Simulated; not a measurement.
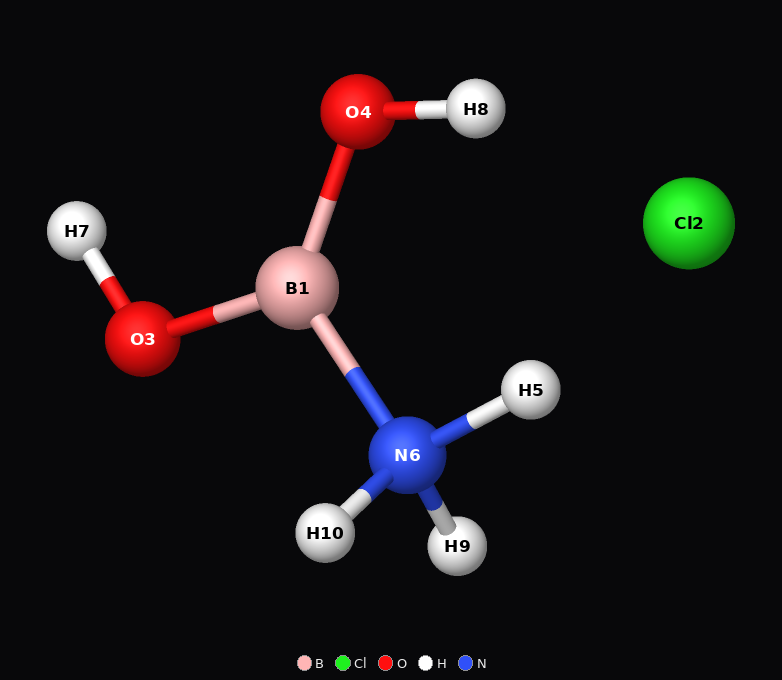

Harmonic vibrations computed with RKS PBE0-D4/def2-TZVP at a stationary point of the same level.

How many imaginary frequencies does it have?

A minimum: no imaginary frequency, and the lowest mode lies at 36 cm⁻¹.

How many vibrational modes are there, and where do they lie?

24 modes: 36, 188, 253, 289, 405, 500, 506, 609, 775, 874, 973, 1006, 1022, 1145, 1349, 1423, 1544, 1554, 1624, 1896, 3116, 3506, 3575, 3873 cm⁻¹.

Timing: the PBE0-D4/def2-TZVP vibrational analysis behind this (10 atoms in its input) took 1.9 min (wall time) on 4 threads of Arm Neoverse V1. The host was shared with other jobs. The program was a development build.
